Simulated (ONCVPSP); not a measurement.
# An ONCV potential for F, from input to tests

Aim: build the potential from the settings below, then test how well it stands in for the atom: other configurations, scattering, ghost states and the plane-wave cutoff that it needs.

Method: ONCVPSP 4.0.1.1 (patched build), PBEsol, scalar-relativistic.

### 1 The atom and the settings

Typed settings, in words:

```
element                 : fluorine (F, Z = 9)
type                    : optimised norm-conserving Vanderbilt (ONCV)
frozen core             : [He]
valence charge          : 7
reference configuration : 2s2 2p5
partial waves           : 2s: rc 0.70 bohr, ncon 4, nbas 9, qcut 8.3 1/bohr, 2 projectors, debl 2.6 Ha; 2p: rc 1.15 bohr, ncon 4, nbas 8, qcut 13 1/bohr, 2 projectors, debl 3.2 Ha; d scattering state at 0.28 Ha: rc 1.15 bohr, ncon 3, nbas 6, qcut 8.9 1/bohr, 3 projectors, debl 3.8 Ha
local potential         : polynomial inside 0.50 bohr (lpopt 5, dvloc0 0 Ha)
core correction         : not asked for
```

An earlier all-electron run gives the scale for the radii.

All-electron outer shells of the reference configuration (PBEsol, scalar-relativistic, ld1.x):

```json
{"shell": "1s", "level (eV)": "-661.16", "outermost node (bohr)": "–", "outermost maximum (bohr)": "0.11"}
{"shell": "2s", "level (eV)": "-29.72", "outermost node (bohr)": "0.24", "outermost maximum (bohr)": "0.76"}
{"shell": "2p", "level (eV)": "-11.05", "outermost node (bohr)": "–", "outermost maximum (bohr)": "0.71"}
```

### 2 Generating the potential

Contents of F.dat:

```
# ATOM AND REFERENCE CONFIGURATION
# atsym  z   nc   nv     iexc    psfile
  F 9.00    1    2  -116133      upf
#
#   n    l    f
    1    0    2.00
    2    0    2.00
    2    1    5.00
#
# PSEUDOPOTENTIAL AND OPTIMIZATION
# lmax
    2
#
#   l,   rc,      ep,       ncon, nbas, qcut
    0    0.70    0.00    4    9    8.30
    1    1.15    0.00    4    8   13.00
    2    1.15    0.28    3    6    8.90
#
# LOCAL POTENTIAL
# lloc, lpopt,  rc(5),   dvloc0
    4    5    0.50    0.00
#
# VANDERBILT-KLEINMAN-BYLANDER PROJECTORs
# l, nproj, debl
    0    2    2.60
    1    2    3.20
    2    3    3.80
#
# MODEL CORE CHARGE
# icmod, fcfact, rcfact
    0    0.00    0.00
#
# LOG DERIVATIVE ANALYSIS
# epsh1, epsh2, depsh
   -3.00    5.00    0.02
#
# OUTPUT GRID
# rlmax, drl
    6.00    0.01
#
# TEST CONFIGURATIONS
# ncnf
    4
# nvcnf
#   n    l    f
    2
    2    0    2.00
    2    1    4.00
#
    2
    2    0    2.00
    2    1    3.00
#
    2
    2    0    2.00
    2    1    2.00
#
    2
    2    0    2.00
    2    1    1.00
#
```

The run is started by

```bash
$ oncvpsp.x < F.dat > F.out
```

What the program wrote to F.out (without the consistency checks and plot data):

```text
ONCVPSP  (Optimized Norm-Conservinng Vanderbilt PSeudopotential)
scalar-relativistic version 4.0.1.1, modified

#   n    l    f        energy (Ha)
    1    0    2.00    -2.4297297E+01
    2    0    2.00    -1.0922101E+00
    2    1    5.00    -4.0614829E-01

Reference configufation results
  iterations    20
  all-electron total energy (Ha)   -9.94479506D+01

Begin loop to  construct optimized pseudo wave functions
and semi-local pseudopoentials for all angular momenta

   Wellstate for l =  0  n =  3
     eigenvalue =   1.5078
     asymptotic potential =   2.0078
     half-point radius =  1.9761

Calculating optimized projector #   1

 for l=   0

    Fraction of norm inside rc  0.269061
    Optimizing pswf for qcut=   8.31 a_B^-1,  ecut=  34.55 Ha
    Residual kinetic energy error=  8.70D-03 Ha

    Energy error per electron        Cutoff
         Ha          eV             Ha
         0.01000     0.27211       33.31
         0.00100     0.02721      189.86
         0.00010     0.00272      465.06
         0.00001     0.00027      537.23

Calculating optimized projector #   2

 for l=   0

    Fraction of norm inside rc  0.077194
    Optimizing pswf for qcut=   8.31 a_B^-1,  ecut=  34.55 Ha
    Residual kinetic energy error=  4.28D-03 Ha

    Energy error per electron        Cutoff
         Ha          eV             Ha
         0.01000     0.27211       28.30
         0.00100     0.02721       76.75
         0.00010     0.00272      534.18
         0.00001     0.00027      649.56

   Wellstate for l =  1  n =  4
     eigenvalue =   2.7939
     asymptotic potential =   3.2939
     half-point radius =  2.8396

Calculating optimized projector #   1

 for l=   1

    Fraction of norm inside rc  0.622456
    Optimizing pswf for qcut=  13.00 a_B^-1,  ecut=  84.44 Ha
    Residual kinetic energy error=  1.40D-07 Ha

    Energy error per electron        Cutoff
         Ha          eV             Ha
         0.01000     0.27211       41.22
         0.00100     0.02721       53.71
         0.00010     0.00272       64.05
         0.00001     0.00027       71.97

Calculating optimized projector #   2

 for l=   1

    Fraction of norm inside rc  0.078578
    Optimizing pswf for qcut=  13.00 a_B^-1,  ecut=  84.44 Ha
    Residual kinetic energy error=  6.54D-07 Ha

    Energy error per electron        Cutoff
         Ha          eV             Ha
         0.01000     0.27211       40.18
         0.00100     0.02721       54.71
         0.00010     0.00272       66.46
         0.00001     0.00027       75.09

   Wellstate for l =  2  n =  3
     eigenvalue =   0.2800
     asymptotic potential =   0.7800
     half-point radius =  8.5326

   Wellstate for l =  2  n =  5
     eigenvalue =   4.0800
     asymptotic potential =   4.5800
     half-point radius =  3.1519

   Wellstate for l =  2  n =  6
     eigenvalue =   7.8800
     asymptotic potential =   8.3800
     half-point radius =  2.7744

Calculating optimized projector #   1

 for l=   2

    Fraction of norm inside rc  0.000943
    Optimizing pswf for qcut=   8.92 a_B^-1,  ecut=  39.77 Ha
    Residual kinetic energy error=  6.56D-08 Ha

    Energy error per electron        Cutoff
         Ha          eV             Ha
         0.01000     0.27211        0.84
         0.00100     0.02721        2.99
         0.00010     0.00272       10.05
         0.00001     0.00027       20.56

Calculating optimized projector #   2

 for l=   2

    Fraction of norm inside rc  0.102605
    Optimizing pswf for qcut=   8.92 a_B^-1,  ecut=  39.77 Ha
    Residual kinetic energy error=  1.00D-04 Ha

    Energy error per electron        Cutoff
         Ha          eV             Ha
         0.01000     0.27211       19.45
         0.00100     0.02721       30.43
         0.00010     0.00272       39.72
         0.00001     0.00027       70.33

Calculating optimized projector #   3

 for l=   2

    Fraction of norm inside rc  0.077764
    Optimizing pswf for qcut=   8.92 a_B^-1,  ecut=  39.77 Ha
    Residual kinetic energy error=  8.08D-04 Ha

    Energy error per electron        Cutoff
         Ha          eV             Ha
         0.01000     0.27211       28.20
         0.00100     0.02721       38.74
         0.00010     0.00272       49.07
         0.00001     0.00027      108.70

Construct Vanderbilt / Kleinmman-Bylander projectors

B matrix Hermiticity error, ll=   0
   1   2    1.9656E-04

  Orthonormal projector coefficients  4.7586E+01  1.1849E+01

B matrix Hermiticity error, ll=   1
   1   2   -1.7724E-04

  Orthonormal projector coefficients -3.0774E+00 -2.2478E+00

B matrix Hermiticity error, ll=   2
   1   2   -7.3296E-06
   1   3    1.6454E-05
   2   3    1.3740E-04

  Orthonormal projector coefficients -4.5655E+00  3.7806E+00 -1.9770E+00

Pseudoatom total energy  -23.962492

Diagnostic tests using Vanderbilt-Kleinman-Bylander pseudopotentials
  1 or more projectors used as specified by nproj input data

   l    rcore       rmatch      e in        delta e   norm test  slope test

   0   0.7004018   0.7216675  -1.0922101  -0.0000289   1.0000633   0.9999478
   0   0.7004018   0.7216675   1.5077899   0.0000471   1.0002792   1.0002792

   1   1.1507464   1.1856856  -0.4061483  -0.0000075   1.0000474   1.0000626
   1   1.1507464   1.1856856   2.7938517   0.0000256   1.0001850   1.0001850

   2   1.1507464   1.1856856   0.2800000  -0.0000418   1.0000598   1.0000598
   2   1.1507464   1.1856856   4.0800000   0.0000472   1.0001445   1.0001445
   2   1.1507464   1.1856856   7.8800000  -0.0000217   1.0003226   1.0003226

 Testing for bound ghosts
   n   l    E NL Schr. Eq   E Basis Diag.   E Cutoff

   1   0       -1.092239       -0.975841    706.74

   2   1       -0.406156       -0.394186    227.98

 Testing for highly-localized positive-energy ghosts
       l    <radius>/rc     E Basis Diag.   E Cutoff

Test configuration 0

   n   l     f        eae           eps        diff
   1   0  2.0000  -24.29729709
   2   0  2.0000   -1.09221012   -1.09223901   -2.89D-05
   2   1  5.0000   -0.40614829   -0.40615575   -7.46D-06

    Total energies and differences
      AE_ref= -9.94479506D+01  AE_tst= -9.94479506D+01  dif=  0.00D+00
      PS_ref= -2.39624923D+01  PS_tst= -2.39624923D+01  dif= -5.68D-14
      PSP excitation error=  5.68D-14

Test configuration 1

   n   l     f        eae           eps        diff
   1   0  2.0000  -25.05871057
   2   0  2.0000   -1.73391728   -1.73423599   -3.19D-04
   2   1  4.0000   -1.03707069   -1.03616941    9.01D-04

    Total energies and differences
      AE_ref= -9.94479506D+01  AE_tst= -9.87380723D+01  dif=  7.10D-01
      PS_ref= -2.39624923D+01  PS_tst= -2.32528804D+01  dif=  7.10D-01
      PSP excitation error=  2.66D-04

Test configuration 2

   n   l     f        eae           eps        diff
   1   0  2.0000  -26.01773783
   2   0  2.0000   -2.48991970   -2.48957309    3.47D-04
   2   1  3.0000   -1.79621314   -1.79175066    4.46D-03

    Total energies and differences
      AE_ref= -9.94479506D+01  AE_tst= -9.73313756D+01  dif=  2.12D+00
      PS_ref= -2.39624923D+01  PS_tst= -2.18484810D+01  dif=  2.11D+00
      PSP excitation error=  2.56D-03

Test configuration 3

   n   l     f        eae           eps        diff
   1   0  2.0000  -27.15917811
   2   0  2.0000   -3.34176194   -3.33822923    3.53D-03
   2   1  2.0000   -2.66750771   -2.65406577    1.34D-02

    Total energies and differences
      AE_ref= -9.94479506D+01  AE_tst= -9.51084546D+01  dif=  4.34D+00
      PS_ref= -2.39624923D+01  PS_tst= -1.96338260D+01  dif=  4.33D+00
      PSP excitation error=  1.08D-02

Test configuration 4

   n   l     f        eae           eps        diff
   1   0  2.0000  -28.47342717
   2   0  2.0000   -4.27706586   -4.26530300    1.18D-02
   2   1  1.0000   -3.63943987   -3.60720425    3.22D-02

    Total energies and differences
      AE_ref= -9.94479506D+01  AE_tst= -9.19629854D+01  dif=  7.48D+00
      PS_ref= -2.39624923D+01  PS_tst= -1.65100173D+01  dif=  7.45D+00
      PSP excitation error=  3.25D-02
```

It took 4 s on 1 thread of Neoverse-V1, shared host.

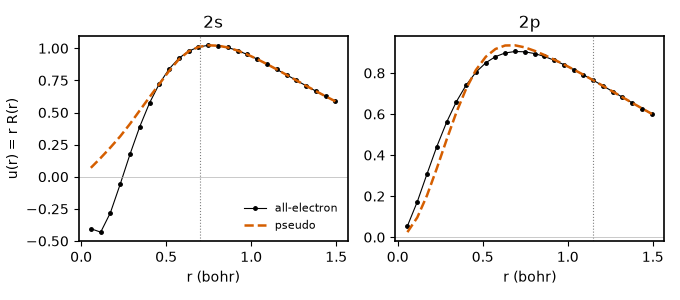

Bound waves of the atom and their pseudo partners (2s, 2p), with the matching radii dotted. The curves join 26 sampled radii.

### 3 Transferability, from the output's test configurations

Excitation and ionisation energies from 2s2 2p5, with the error of the potential.

```tsv
valence configuration	charge	ΔE all-electron (eV)	error AE − PS (meV)
2s2 2p4	+1	19.317	+7.2
2s2 2p3	+2	57.595	+70
2s2 2p2	+3	118.083	+294
2s2 2p1	+4	203.677	+884
```

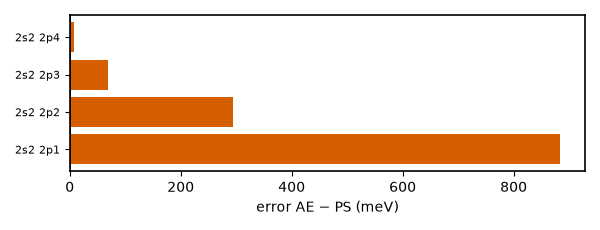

Error of the potential in each test configuration.

### 4 Logarithmic derivatives

Taken from the files of the generation run. The phase is arctan(r·R′/R) of the radial function R, unwrapped, with energies in Ha. A pole is an energy at which the radial function vanishes at the test radius. The pseudo phase is shifted by a multiple of π to meet the all-electron one at the reference energy. Levels narrower than the energy grid can be missing from the poles. The last column is the largest difference on the grid between −0.5 and +0.5 Ha.

| channel | radius (bohr) | reference (Ha) | poles AE | poles PS | window around the reference with phases within 0.05 rad (Ha) | largest difference near zero (rad) |
| --- | --- | --- | --- | --- | --- | --- |
| s | 0.71 | -1.09 | none | none | the whole range | 0.000 |
| p | 1.16 | -0.41 | 1.16 | 1.16 | the whole range | 0.000 |
| d | 1.16 | 0.28 | none | none | the whole range | 0.000 |

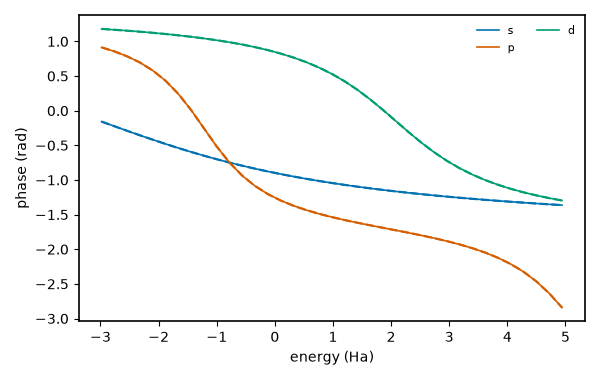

All-electron (solid) and pseudo (dashed) phases against energy.

### 5 Convergence and ghost test

From the same output: the cutoffs (Ha) at which the residual kinetic energy of the hardest occupied pseudo-wave falls to 1 and 0.1 mHa per electron are 190 Ha and 465 Ha.

The program's own ghost test: no bound ghost flagged; no localised positive-energy state flagged.

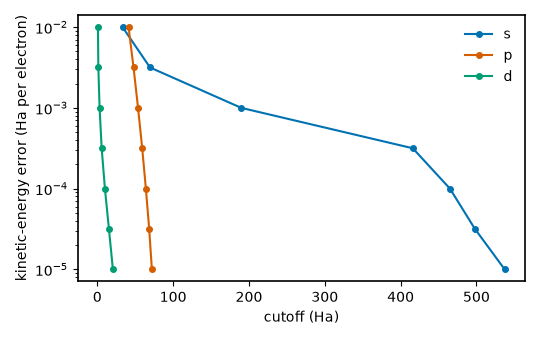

Convergence profile of the first projector's wave in each channel.

### 6 Summary of results

| quantity | value |
| --- | --- |
| cutoffs for 1 and 0.1 mHa per electron, occupied waves | 190 Ha and 465 Ha |
| bound ghosts | none found |
| GHOST(+) flags | none at low energy |
| largest test error (AE − PS) | +884 meV, for 2s2 2p1 |
| largest phase difference near zero energy, channels read | 0.000 rad |

In words: By total energies transferability is poor: the largest error is 884 meV on 203.7 eV, for 2s2 2p1. That test lies far up in energy; among those under 40 eV, nearer to bonding, the largest error is 7.2 meV. By its cutoff, 190 Ha for the looser tolerance, it is very hard. At the looser tolerance the 2s wave is the slowest; 2p needs 54 Ha. No bound ghost shows below the valence levels. Near zero energy the phases of the channels with partial waves agree within 0.001 rad. All of this concerns the isolated atom, not yet a solid.
